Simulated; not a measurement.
# Molecular dynamics, with input and output: SiHCl₃ (part 1 of 3)

- system: SiHCl₃
- method: RKS PBE0/def2-SVP

It belongs to a series of runs on one base structure; here: dynamics from the highest image of the converged band. Figures and captions count atoms from 1; the log counts them from 0 in places.

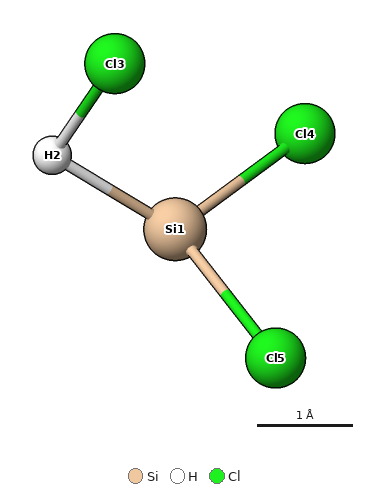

The starting structure (ball-and-stick view, seen at a tilt; atoms are numbered from 1 in the order of the input).

**The input**
```yaml
crystal:
  periodic: [false, false, false]
  atoms:
    - { symbol: Si, position_ang: [-0.410979, 0.0, 0.368667] }
    - { symbol: H, position_ang: [0.846863, 0.0, 1.413703] }
    - { symbol: Cl, position_ang: [2.109697, 0.0, 0.444989] }
    - { symbol: Cl, position_ang: [-0.812441, 1.654772, -0.787779] }
    - { symbol: Cl, position_ang: [-0.81244, -1.654772, -0.787779] }
basis:
  gaussian: { orbitals: def2-SVP }
hamiltonian:
  xc: pbe0
md:
  timestep: 0.5
  n_steps: 200
  ensemble: nve
  temperature: 100.0
  initial_velocities: maxwell_boltzmann
  seed: 2409
```

Run on 1 thread of Arm Neoverse V1, 24 GiB of memory available, shared host.

Launched with:
```bash
dft run input.yaml --threads 1 --pin off --max-ram 2048MiB --backend cpu --events-out ev --progress --plain --runs-dir out
```

**The program's output**
```
Engine: dft, aarch64-unknown-linux-gnu
Functional definition: PBE0
  parameter a = 0.25
  parameter kappa = 0.804
  parameter beta = 0.06672455060314922
  exchange = (1 - a)*pbe_x(kappa = kappa, mu = beta*pi^2/3) + a*exact_x
  correlation = pbe_c(beta = beta)
748 factors; integrals over basis functions are off by at most 2.7e-4 eV
mean field evaluation 1: about -45432.3648 eV, gradient 1.6e1 eV
mean field evaluation 2: about -45431.1963 eV, gradient 2.5e1 eV
mean field evaluation 4: about -45433.1058 eV, gradient 9.1e-1 eV
mean field evaluation 8: about -45433.1105 eV, gradient 8.0e-3 eV
mean field -45433.11047665 eV, -1669.6360143486 hartree, gradient 3.0e-5 eV, S^2 0.000000; 0 other end points of the search recorded, 0 dependent functions left out
the calculation of the forces begins
reference -45433.11049648 eV, -1669.6360150774 hartree; 33, 33 occupied and 44, 44 virtual orbitals, 748 factors
md step     0: t =     0.00 fs  T =   100.0 K  F+E_penalty+E_count = -45433.11047665 eV  E_kin = 0.038778 eV  conserved = -45433.07169865 eV  (25 SCF iters)
these checks for a lower state are left out or cut short: starts, cluster_reference, orbital_swaps, neighbouring_geometries, increment
748 factors; integrals over basis functions are off by at most 2.7e-4 eV
mean field evaluation 16: about -45433.1078 eV, gradient 3.2e-1 eV
mean field -45433.11018686 eV, -1669.6360036990 hartree, gradient 6.2e-6 eV, S^2 0.000000; 0 other end points of the search recorded, 0 dependent functions left out
the calculation of the forces begins
reference -45433.11020669 eV, -1669.6360044278 hartree; 33, 33 occupied and 44, 44 virtual orbitals, 748 factors
md step     1: t =     0.50 fs  T =    99.3 K  F+E_penalty+E_count = -45433.11018686 eV  E_kin = 0.038490 eV  conserved = -45433.07169651 eV  (23 SCF iters)
[... from here on the SCF iterations and repeated set-up lines of each step are left out, up to the last step ...]
md step     2: t =     1.00 fs  T =    97.6 K  F+E_penalty+E_count = -45433.10954345 eV  E_kin = 0.037852 eV  conserved = -45433.07169180 eV  (23 SCF iters)
md step     3: t =     1.50 fs  T =    95.2 K  F+E_penalty+E_count = -45433.10861958 eV  E_kin = 0.036935 eV  conserved = -45433.07168489 eV  (23 SCF iters)
md step     4: t =     2.00 fs  T =    92.4 K  F+E_penalty+E_count = -45433.10752345 eV  E_kin = 0.035847 eV  conserved = -45433.07167629 eV  (24 SCF iters)
md step     5: t =     2.50 fs  T =    89.5 K  F+E_penalty+E_count = -45433.10639027 eV  E_kin = 0.034724 eV  conserved = -45433.07166661 eV  (23 SCF iters)
md step     6: t =     3.00 fs  T =    86.9 K  F+E_penalty+E_count = -45433.10537288 eV  E_kin = 0.033716 eV  conserved = -45433.07165647 eV  (23 SCF iters)
md step     7: t =     3.50 fs  T =    85.1 K  F+E_penalty+E_count = -45433.10463179 eV  E_kin = 0.032985 eV  conserved = -45433.07164644 eV  (23 SCF iters)
md step     8: t =     4.00 fs  T =    84.3 K  F+E_penalty+E_count = -45433.10432573 eV  E_kin = 0.032689 eV  conserved = -45433.07163705 eV  (23 SCF iters)
md step     9: t =     4.50 fs  T =    85.0 K  F+E_penalty+E_count = -45433.10460291 eV  E_kin = 0.032974 eV  conserved = -45433.07162854 eV  (23 SCF iters)
md step    10: t =     5.00 fs  T =    87.6 K  F+E_penalty+E_count = -45433.10559504 eV  E_kin = 0.033973 eV  conserved = -45433.07162164 eV  (22 SCF iters)
md step    11: t =     5.50 fs  T =    92.3 K  F+E_penalty+E_count = -45433.10741108 eV  E_kin = 0.035795 eV  conserved = -45433.07161626 eV  (23 SCF iters)
md step    12: t =     6.00 fs  T =    99.3 K  F+E_penalty+E_count = -45433.11013588 eV  E_kin = 0.038523 eV  conserved = -45433.07161253 eV  (23 SCF iters)
md step    13: t =     6.50 fs  T =   108.9 K  F+E_penalty+E_count = -45433.11382973 eV  E_kin = 0.042220 eV  conserved = -45433.07161014 eV  (23 SCF iters)
md step    14: t =     7.00 fs  T =   121.0 K  F+E_penalty+E_count = -45433.11853179 eV  E_kin = 0.046923 eV  conserved = -45433.07160894 eV  (24 SCF iters)
md step    15: t =     7.50 fs  T =   135.8 K  F+E_penalty+E_count = -45433.12426566 eV  E_kin = 0.052657 eV  conserved = -45433.07160832 eV  (24 SCF iters)
md step    16: t =     8.00 fs  T =   153.3 K  F+E_penalty+E_count = -45433.13104907 eV  E_kin = 0.059442 eV  conserved = -45433.07160752 eV  (23 SCF iters)
md step    17: t =     8.50 fs  T =   173.6 K  F+E_penalty+E_count = -45433.13890699 eV  E_kin = 0.067301 eV  conserved = -45433.07160552 eV  (25 SCF iters)
md step    18: t =     9.00 fs  T =   196.7 K  F+E_penalty+E_count = -45433.14788907 eV  E_kin = 0.076288 eV  conserved = -45433.07160100 eV  (25 SCF iters)
md step    19: t =     9.50 fs  T =   223.1 K  F+E_penalty+E_count = -45433.15809177 eV  E_kin = 0.086499 eV  conserved = -45433.07159229 eV  (25 SCF iters)
md step    20: t =    10.00 fs  T =   253.0 K  F+E_penalty+E_count = -45433.16968530 eV  E_kin = 0.098108 eV  conserved = -45433.07157741 eV  (26 SCF iters)
md step    21: t =    10.50 fs  T =   287.3 K  F+E_penalty+E_count = -45433.18294500 eV  E_kin = 0.111391 eV  conserved = -45433.07155402 eV  (27 SCF iters)
md step    22: t =    11.00 fs  T =   326.9 K  F+E_penalty+E_count = -45433.19828608 eV  E_kin = 0.126766 eV  conserved = -45433.07152035 eV  (24 SCF iters)
md step    23: t =    11.50 fs  T =   373.5 K  F+E_penalty+E_count = -45433.21629564 eV  E_kin = 0.144821 eV  conserved = -45433.07147432 eV  (26 SCF iters)
md step    24: t =    12.00 fs  T =   429.0 K  F+E_penalty+E_count = -45433.23775880 eV  E_kin = 0.166344 eV  conserved = -45433.07141484 eV  (26 SCF iters)
md step    25: t =    12.50 fs  T =   496.0 K  F+E_penalty+E_count = -45433.26366750 eV  E_kin = 0.192325 eV  conserved = -45433.07134247 eV  (24 SCF iters)
md step    26: t =    13.00 fs  T =   577.5 K  F+E_penalty+E_count = -45433.29520398 eV  E_kin = 0.223942 eV  conserved = -45433.07126246 eV  (24 SCF iters)
md step    27: t =    13.50 fs  T =   676.9 K  F+E_penalty+E_count = -45433.33367884 eV  E_kin = 0.262498 eV  conserved = -45433.07118075 eV  (25 SCF iters)
md step    28: t =    14.00 fs  T =   797.7 K  F+E_penalty+E_count = -45433.38043334 eV  E_kin = 0.309326 eV  conserved = -45433.07110729 eV  (25 SCF iters)
md step    29: t =    14.50 fs  T =   942.9 K  F+E_penalty+E_count = -45433.43669745 eV  E_kin = 0.365644 eV  conserved = -45433.07105371 eV  (24 SCF iters)
md step    30: t =    15.00 fs  T =  1115.1 K  F+E_penalty+E_count = -45433.50342643 eV  E_kin = 0.432395 eV  conserved = -45433.07103187 eV  (25 SCF iters)
md step    31: t =    15.50 fs  T =  1315.4 K  F+E_penalty+E_count = -45433.58114085 eV  E_kin = 0.510089 eV  conserved = -45433.07105195 eV  (24 SCF iters)
md step    32: t =    16.00 fs  T =  1543.9 K  F+E_penalty+E_count = -45433.66980040 eV  E_kin = 0.598680 eV  conserved = -45433.07112009 eV  (24 SCF iters)
md step    33: t =    16.50 fs  T =  1798.7 K  F+E_penalty+E_count = -45433.76873878 eV  E_kin = 0.697501 eV  conserved = -45433.07123736 eV  (24 SCF iters)
md step    34: t =    17.00 fs  T =  2076.6 K  F+E_penalty+E_count = -45433.87666970 eV  E_kin = 0.805270 eV  conserved = -45433.07140005 eV  (24 SCF iters)
md step    35: t =    17.50 fs  T =  2372.9 K  F+E_penalty+E_count = -45433.99175694 eV  E_kin = 0.920156 eV  conserved = -45433.07160047 eV  (24 SCF iters)
md step    36: t =    18.00 fs  T =  2681.7 K  F+E_penalty+E_count = -45434.11173261 eV  E_kin = 1.039904 eV  conserved = -45433.07182884 eV  (23 SCF iters)
md step    37: t =    18.50 fs  T =  2996.5 K  F+E_penalty+E_count = -45434.23404184 eV  E_kin = 1.161968 eV  conserved = -45433.07207366 eV  (23 SCF iters)
md step    38: t =    19.00 fs  T =  3310.3 K  F+E_penalty+E_count = -45434.35599856 eV  E_kin = 1.283679 eV  conserved = -45433.07231997 eV  (23 SCF iters)
md step    39: t =    19.50 fs  T =  3616.5 K  F+E_penalty+E_count = -45434.47495411 eV  E_kin = 1.402400 eV  conserved = -45433.07255426 eV  (23 SCF iters)
md step    40: t =    20.00 fs  T =  3908.6 K  F+E_penalty+E_count = -45434.58845920 eV  E_kin = 1.515695 eV  conserved = -45433.07276447 eV  (23 SCF iters)
md step    41: t =    20.50 fs  T =  4181.4 K  F+E_penalty+E_count = -45434.69440990 eV  E_kin = 1.621470 eV  conserved = -45433.07293970 eV  (23 SCF iters)
md step    42: t =    21.00 fs  T =  4430.6 K  F+E_penalty+E_count = -45434.79116263 eV  E_kin = 1.718087 eV  conserved = -45433.07307532 eV  (23 SCF iters)
md step    43: t =    21.50 fs  T =  4653.2 K  F+E_penalty+E_count = -45434.87758486 eV  E_kin = 1.804415 eV  conserved = -45433.07316982 eV  (23 SCF iters)
md step    44: t =    22.00 fs  T =  4847.7 K  F+E_penalty+E_count = -45434.95305970 eV  E_kin = 1.879835 eV  conserved = -45433.07322512 eV  (24 SCF iters)
md step    45: t =    22.50 fs  T =  5013.7 K  F+E_penalty+E_count = -45435.01744646 eV  E_kin = 1.944199 eV  conserved = -45433.07324711 eV  (22 SCF iters)
md step    46: t =    23.00 fs  T =  5151.8 K  F+E_penalty+E_count = -45435.07099801 eV  E_kin = 1.997756 eV  conserved = -45433.07324227 eV  (23 SCF iters)
md step    47: t =    23.50 fs  T =  5263.4 K  F+E_penalty+E_count = -45435.11426600 eV  E_kin = 2.041048 eV  conserved = -45433.07321753 eV  (23 SCF iters)
md step    48: t =    24.00 fs  T =  5350.5 K  F+E_penalty+E_count = -45435.14800351 eV  E_kin = 2.074823 eV  conserved = -45433.07318003 eV  (23 SCF iters)
md step    49: t =    24.50 fs  T =  5415.3 K  F+E_penalty+E_count = -45435.17306906 eV  E_kin = 2.099933 eV  conserved = -45433.07313592 eV  (23 SCF iters)
md step    50: t =    25.00 fs  T =  5459.9 K  F+E_penalty+E_count = -45435.19034232 eV  E_kin = 2.117251 eV  conserved = -45433.07309111 eV  (22 SCF iters)
md step    51: t =    25.50 fs  T =  5486.6 K  F+E_penalty+E_count = -45435.20065272 eV  E_kin = 2.127604 eV  conserved = -45433.07304904 eV  (23 SCF iters)
md step    52: t =    26.00 fs  T =  5497.2 K  F+E_penalty+E_count = -45435.20472820 eV  E_kin = 2.131715 eV  conserved = -45433.07301301 eV  (27 SCF iters)
md step    53: t =    26.50 fs  T =  5493.2 K  F+E_penalty+E_count = -45435.20315519 eV  E_kin = 2.130170 eV  conserved = -45433.07298555 eV  (26 SCF iters)
md step    54: t =    27.00 fs  T =  5475.7 K  F+E_penalty+E_count = -45435.19635054 eV  E_kin = 2.123383 eV  conserved = -45433.07296803 eV  (26 SCF iters)
md step    55: t =    27.50 fs  T =  5445.3 K  F+E_penalty+E_count = -45435.18454356 eV  E_kin = 2.111582 eV  conserved = -45433.07296152 eV  (28 SCF iters)
md step    56: t =    28.00 fs  T =  5402.0 K  F+E_penalty+E_count = -45435.16776467 eV  E_kin = 2.094799 eV  conserved = -45433.07296607 eV  (28 SCF iters)
md step    57: t =    28.50 fs  T =  5345.5 K  F+E_penalty+E_count = -45435.14584349 eV  E_kin = 2.072861 eV  conserved = -45433.07298226 eV  (29 SCF iters)
md step    58: t =    29.00 fs  T =  5274.6 K  F+E_penalty+E_count = -45435.11840903 eV  E_kin = 2.045399 eV  conserved = -45433.07300988 eV  (29 SCF iters)
md step    59: t =    29.50 fs  T =  5188.1 K  F+E_penalty+E_count = -45435.08489617 eV  E_kin = 2.011849 eV  conserved = -45433.07304762 eV  (28 SCF iters)
md step    60: t =    30.00 fs  T =  5084.0 K  F+E_penalty+E_count = -45435.04456079 eV  E_kin = 1.971467 eV  conserved = -45433.07309392 eV  (28 SCF iters)
md step    61: t =    30.50 fs  T =  4959.9 K  F+E_penalty+E_count = -45434.99650517 eV  E_kin = 1.923359 eV  conserved = -45433.07314638 eV  (28 SCF iters)
md step    62: t =    31.00 fs  T =  4813.3 K  F+E_penalty+E_count = -45434.93971950 eV  E_kin = 1.866518 eV  conserved = -45433.07320111 eV  (28 SCF iters)
md step    63: t =    31.50 fs  T =  4641.5 K  F+E_penalty+E_count = -45434.87314455 eV  E_kin = 1.799892 eV  conserved = -45433.07325262 eV  (25 SCF iters)
md step    64: t =    32.00 fs  T =  4441.9 K  F+E_penalty+E_count = -45434.79576185 eV  E_kin = 1.722468 eV  conserved = -45433.07329361 eV  (28 SCF iters)
md step    65: t =    32.50 fs  T =  4212.2 K  F+E_penalty+E_count = -45434.70672160 eV  E_kin = 1.633408 eV  conserved = -45433.07331352 eV  (29 SCF iters)
md step    66: t =    33.00 fs  T =  3951.3 K  F+E_penalty+E_count = -45434.60552409 eV  E_kin = 1.532227 eV  conserved = -45433.07329748 eV  (29 SCF iters)
md step    67: t =    33.50 fs  T =  3659.4 K  F+E_penalty+E_count = -45434.49226863 eV  E_kin = 1.419041 eV  conserved = -45433.07322725 eV  (29 SCF iters)
md step    68: t =    34.00 fs  T =  3339.2 K  F+E_penalty+E_count = -45434.36796814 eV  E_kin = 1.294888 eV  conserved = -45433.07308039 eV  (29 SCF iters)
md step    69: t =    34.50 fs  T =  2996.7 K  F+E_penalty+E_count = -45434.23490997 eV  E_kin = 1.162075 eV  conserved = -45433.07283542 eV  (29 SCF iters)
md step    70: t =    35.00 fs  T =  2642.0 K  F+E_penalty+E_count = -45434.09698871 eV  E_kin = 1.024506 eV  conserved = -45433.07248270 eV  (29 SCF iters)
md step    71: t =    35.50 fs  T =  2289.5 K  F+E_penalty+E_count = -45433.95986861 eV  E_kin = 0.887839 eV  conserved = -45433.07203004 eV  (29 SCF iters)
md step    72: t =    36.00 fs  T =  1958.1 K  F+E_penalty+E_count = -45433.83082329 eV  E_kin = 0.759308 eV  conserved = -45433.07151574 eV  (29 SCF iters)
md step    73: t =    36.50 fs  T =  1668.7 K  F+E_penalty+E_count = -45433.71809756 eV  E_kin = 0.647087 eV  conserved = -45433.07101026 eV  (29 SCF iters)
md step    74: t =    37.00 fs  T =  1442.0 K  F+E_penalty+E_count = -45433.62977764 eV  E_kin = 0.559175 eV  conserved = -45433.07060263 eV  (28 SCF iters)
md step    75: t =    37.50 fs  T =  1294.6 K  F+E_penalty+E_count = -45433.57237807 eV  E_kin = 0.502003 eV  conserved = -45433.07037539 eV  (28 SCF iters)
md step    76: t =    38.00 fs  T =  1235.7 K  F+E_penalty+E_count = -45433.54954948 eV  E_kin = 0.479175 eV  conserved = -45433.07037484 eV  (27 SCF iters)
md step    77: t =    38.50 fs  T =  1265.6 K  F+E_penalty+E_count = -45433.56136436 eV  E_kin = 0.490772 eV  conserved = -45433.07059285 eV  (29 SCF iters)
md step    78: t =    39.00 fs  T =  1375.7 K  F+E_penalty+E_count = -45433.60445478 eV  E_kin = 0.533483 eV  conserved = -45433.07097143 eV  (27 SCF iters)
md step    79: t =    39.50 fs  T =  1551.2 K  F+E_penalty+E_count = -45433.67293533 eV  E_kin = 0.601510 eV  conserved = -45433.07142534 eV  (29 SCF iters)
md step    80: t =    40.00 fs  T =  1773.9 K  F+E_penalty+E_count = -45433.75975086 eV  E_kin = 0.687878 eV  conserved = -45433.07187274 eV  (29 SCF iters)
md step    81: t =    40.50 fs  T =  2026.2 K  F+E_penalty+E_count = -45433.85798522 eV  E_kin = 0.785729 eV  conserved = -45433.07225573 eV  (26 SCF iters)
md step    82: t =    41.00 fs  T =  2293.2 K  F+E_penalty+E_count = -45433.96179467 eV  E_kin = 0.889248 eV  conserved = -45433.07254711 eV  (28 SCF iters)
md step    83: t =    41.50 fs  T =  2563.6 K  F+E_penalty+E_count = -45434.06684933 eV  E_kin = 0.994103 eV  conserved = -45433.07274666 eV  (29 SCF iters)
md step    84: t =    42.00 fs  T =  2830.2 K  F+E_penalty+E_count = -45434.17034493 eV  E_kin = 1.097476 eV  conserved = -45433.07286870 eV  (29 SCF iters)
md step    85: t =    42.50 fs  T =  3088.9 K  F+E_penalty+E_count = -45434.27074735 eV  E_kin = 1.197811 eV  conserved = -45433.07293671 eV  (29 SCF iters)
md step    86: t =    43.00 fs  T =  3338.1 K  F+E_penalty+E_count = -45434.36741947 eV  E_kin = 1.294448 eV  conserved = -45433.07297114 eV  (26 SCF iters)
md step    87: t =    43.50 fs  T =  3577.5 K  F+E_penalty+E_count = -45434.46026733 eV  E_kin = 1.387278 eV  conserved = -45433.07298921 eV  (26 SCF iters)
md step    88: t =    44.00 fs  T =  3807.4 K  F+E_penalty+E_count = -45434.54944660 eV  E_kin = 1.476443 eV  conserved = -45433.07300326 eV  (26 SCF iters)
md step    89: t =    44.50 fs  T =  4028.4 K  F+E_penalty+E_count = -45434.63514744 eV  E_kin = 1.562125 eV  conserved = -45433.07302247 eV  (26 SCF iters)
md step    90: t =    45.00 fs  T =  4240.5 K  F+E_penalty+E_count = -45434.71744596 eV  E_kin = 1.644394 eV  conserved = -45433.07305168 eV  (26 SCF iters)
md step    91: t =    45.50 fs  T =  4443.6 K  F+E_penalty+E_count = -45434.79621806 eV  E_kin = 1.723125 eV  conserved = -45433.07309354 eV  (22 SCF iters)
md step    92: t =    46.00 fs  T =  4636.5 K  F+E_penalty+E_count = -45434.87109756 eV  E_kin = 1.797949 eV  conserved = -45433.07314838 eV  (22 SCF iters)
md step    93: t =    46.50 fs  T =  4817.8 K  F+E_penalty+E_count = -45434.94147303 eV  E_kin = 1.868259 eV  conserved = -45433.07321449 eV  (21 SCF iters)
md step    94: t =    47.00 fs  T =  4985.4 K  F+E_penalty+E_count = -45435.00651418 eV  E_kin = 1.933225 eV  conserved = -45433.07328920 eV  (21 SCF iters)
md step    95: t =    47.50 fs  T =  5136.5 K  F+E_penalty+E_count = -45435.06521735 eV  E_kin = 1.991848 eV  conserved = -45433.07336896 eV  (22 SCF iters)
md step    96: t =    48.00 fs  T =  5268.5 K  F+E_penalty+E_count = -45435.11646176 eV  E_kin = 2.043011 eV  conserved = -45433.07345050 eV  (22 SCF iters)
md step    97: t =    48.50 fs  T =  5378.1 K  F+E_penalty+E_count = -45435.15906551 eV  E_kin = 2.085536 eV  conserved = -45433.07352998 eV  (21 SCF iters)
md step    98: t =    49.00 fs  T =  5462.5 K  F+E_penalty+E_count = -45435.19184532 eV  E_kin = 2.118241 eV  conserved = -45433.07360383 eV  (21 SCF iters)
md step    99: t =    49.50 fs  T =  5518.6 K  F+E_penalty+E_count = -45435.21367250 eV  E_kin = 2.140004 eV  conserved = -45433.07366892 eV  (21 SCF iters)
md step   100: t =    50.00 fs  T =  5543.9 K  F+E_penalty+E_count = -45435.22352341 eV  E_kin = 2.149801 eV  conserved = -45433.07372225 eV  (22 SCF iters)
md step   101: t =    50.50 fs  T =  5536.0 K  F+E_penalty+E_count = -45435.22052857 eV  E_kin = 2.146768 eV  conserved = -45433.07376070 eV  (21 SCF iters)
md step   102: t =    51.00 fs  T =  5493.4 K  F+E_penalty+E_count = -45435.20402231 eV  E_kin = 2.130241 eV  conserved = -45433.07378082 eV  (21 SCF iters)
md step   103: t =    51.50 fs  T =  5415.0 K  F+E_penalty+E_count = -45435.17359652 eV  E_kin = 2.099818 eV  conserved = -45433.07377838 eV  (23 SCF iters)
md step   104: t =    52.00 fs  T =  5300.5 K  F+E_penalty+E_count = -45435.12915963 eV  E_kin = 2.055409 eV  conserved = -45433.07375018 eV  (21 SCF iters)
md step   105: t =    52.50 fs  T =  5150.6 K  F+E_penalty+E_count = -45435.07098941 eV  E_kin = 1.997298 eV  conserved = -45433.07369187 eV  (21 SCF iters)
md step   106: t =    53.00 fs  T =  4967.2 K  F+E_penalty+E_count = -45434.99978959 eV  E_kin = 1.926191 eV  conserved = -45433.07359878 eV  (21 SCF iters)
md step   107: t =    53.50 fs  T =  4753.4 K  F+E_penalty+E_count = -45434.91673905 eV  E_kin = 1.843268 eV  conserved = -45433.07347057 eV  (22 SCF iters)
md step   108: t =    54.00 fs  T =  4513.3 K  F+E_penalty+E_count = -45434.82349242 eV  E_kin = 1.750182 eV  conserved = -45433.07331030 eV  (22 SCF iters)
```

Time and hardware: the PBE0/def2-SVP dynamics run behind this (5 atoms in its input) took 9.5 min of wall time on one thread of Arm Neoverse V1. The machine was shared with other jobs. The program was a development build.
